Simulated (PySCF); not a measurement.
```xyz
17

C    -2.1141   -0.9993    1.1311
C    -2.5440   -0.4211    0.0257
C    -1.6803    0.3678   -0.9184
C    -0.4455    0.8846   -0.2572
N     0.7007    0.5757   -0.6563
Si    2.3042    0.8582   -0.1342
P     2.8867   -1.0867    0.8291
H    -2.7751   -1.5642    1.7659
H    -1.0839   -0.9405    1.4422
H    -3.5810   -0.5117   -0.2704
H    -1.4014   -0.2561   -1.7717
H    -2.2553    1.2209   -1.2918
H    -0.6294    1.5482    0.5969
H     2.5786    1.9044    0.8618
H     3.0039    1.1448   -1.3858
H     4.2412   -0.8775    0.6493
H     2.7874   -1.8355   -0.3271
```

Geometry: GFN2-xTB.

Theory: PBE0/pcSseg-1, SCF density, gas phase, non-relativistic in PySCF.

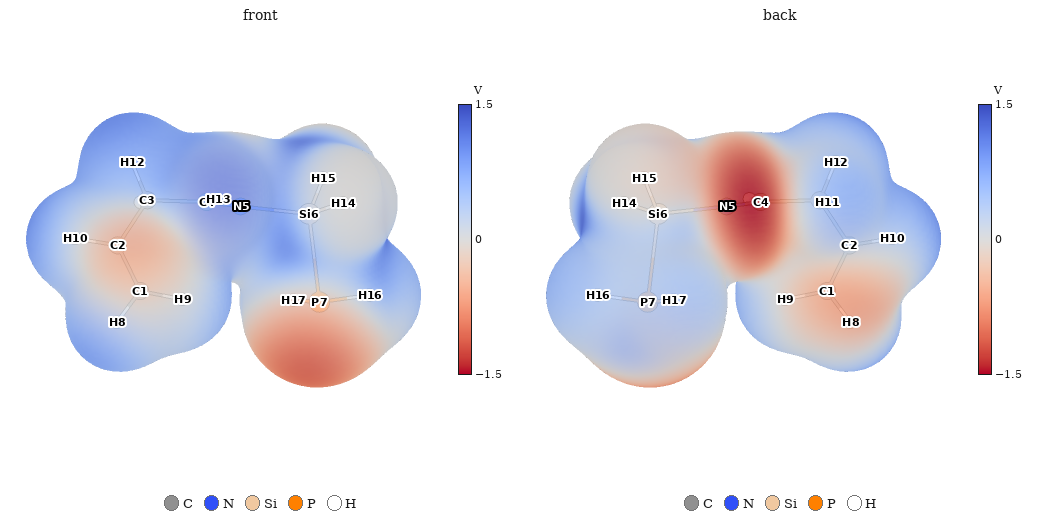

C₄H₁₀NPSi (SMILES C=CC/C=N/[SiH2]P). The molecular electrostatic potential painted on the density surface at 0.002 e/bohr³, seen from the front and from behind; the colour scale runs from red (negative) to blue (positive).

Q: Where is the surface potential most negative and most positive?

A: The most negative region (about −1.4 V, or −32 kcal/mol for a unit charge) lies over N5, the most positive (about +1.1 V, or +25 kcal/mol for a unit charge) over Si6. N5 is a likely acceptor of a hydrogen bond.

Cost: the PBE0/pcSseg-1 NMR shielding run behind this (17 atoms in its input) took 34 s on one thread of Arm Neoverse V1, with a peak memory of 0.82 GiB. The host was shared, so the time is rough.
